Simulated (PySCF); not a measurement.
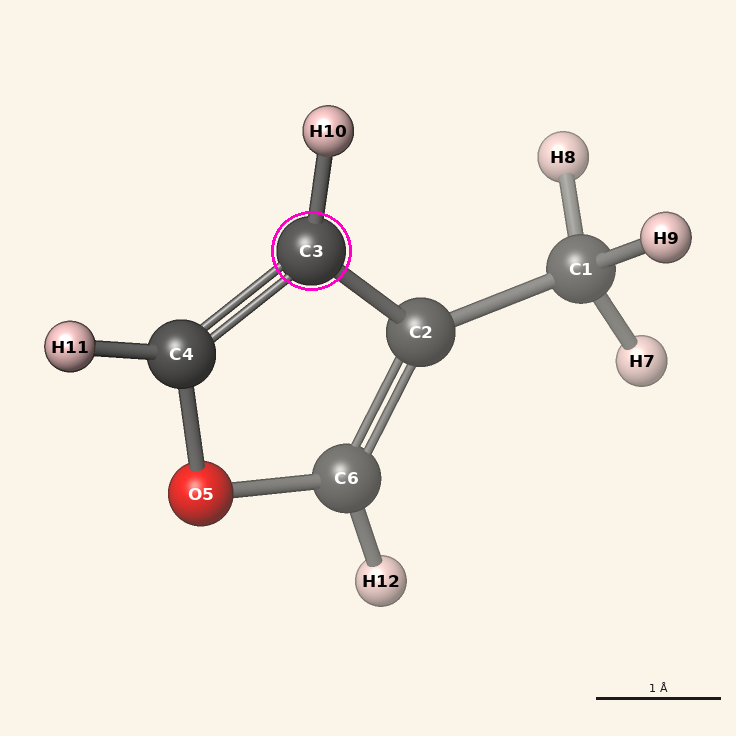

Orthographic view. Distant atoms are faded towards the background colour. Computed geometry: PBE0-D3(BJ)/def2-TZVP optimisation. No frequency run is at hand to confirm it as a minimum.

Name the neighbours of the circled atom.

The circled atom is C3; it is bonded to C2, C4, H10.

Which two atoms are farthest apart in space?

H7 and H11, 5.43 Å.

Of C2 and C3, which is nearer the viewer?

C3; the bond to C2 points away from the viewer, so it looks shorter than its 1.43 Å.

What is the shortest path along bonds from the circled atom to H7?

C3–C2–C1–H7, 3 bonds; through space the two are 3.49 Å apart.

Timing: the PBE0-D3(BJ)/def2-TZVP geometry optimisation behind this (12 atoms in its input) took 1.9 min of wall time on one thread of AMD EPYC 9R45, with a peak memory of 1 GiB. The host was shared with other jobs, which can slow a run.
